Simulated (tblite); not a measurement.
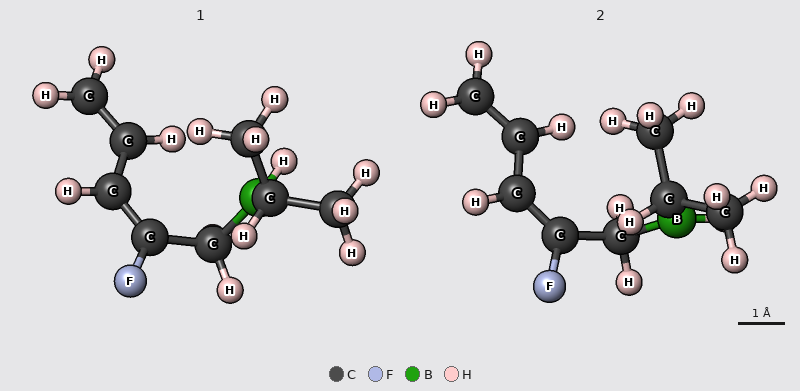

Two geometries of C$_{8}$H$_{14}$BF, drawn at one scale. One is the start of a relaxation, the other its converged end. Style: ball-and-stick. Shown from a free direction.

Computed with GFN2-xTB geometry optimisation, gas phase (tblite 0.8.0). 

Q: Which of the two is the end point?

A: Structure 2 is the relaxed one. An H atom moves most after the best rigid fit: 1.56 Å. By element the largest moves are H 1.56 Å, C 0.72 Å, B 0.61 Å, F 0.52 Å. Among the contacts that change: C–H 1.118 → 1.088 Å, C–C 1.516 → 1.487 Å, C–C 1.466 → 1.442 Å, C–C 1.523 → 1.543 Å. Among the angles between lasting bonds that change: C–C–C 123.7° → 130.3°, C–C–B 111.1° → 116.6°, F–C–C 117.1° → 112.4°. Groups turn about B–C by about 60°, B–C by about 30°, C–C by about 25°. Over 183 geometry steps the energy falls by 23.1 kJ/mol.

The GFN2-xTB geometry optimisation behind this (24 atoms in its input) took 5.5 s (wall time) on one thread of Intel Xeon at 2.5 GHz, with a peak memory of 0.18 GiB. The host was shared, so the time is rough.
